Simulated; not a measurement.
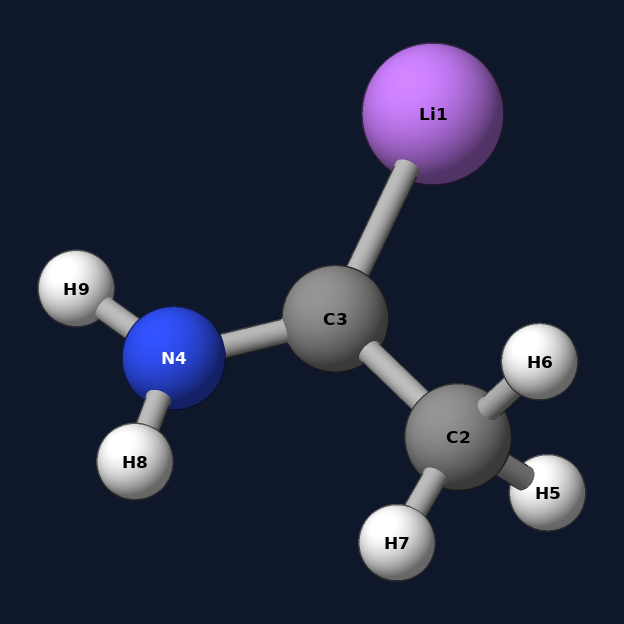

The questions are on Mulliken charges. The species has charge +1 and is a spin singlet. Computed geometry: PBE0-D4/def2-TZVP optimisation. No frequency run is at hand to confirm it as a minimum. Properties computed with RKS PBE0-D4/def2-TZVP.

Which atom carries the highest charge (most positive or least negative)?

Answer. Li1 (0.91 e).

And the lowest?

Answer. C2 (−0.41 e).

Give the Mulliken charges atom by atom.

```csv
atom,value (e)
Li1,0.91
C2,−0.41
C3,−0.25
N4,−0.30
H5,0.17
H6,0.17
H7,0.14
H8,0.27
H9,0.28
```

Mulliken values depend strongly on the basis set and can even reverse the polarity of a bond.

Time and hardware: the PBE0-D4/def2-TZVP run behind this (9 atoms in its input) needed 13 s on 2 threads of AMD EPYC 9R14. The host was shared with other jobs. The program was a development build.
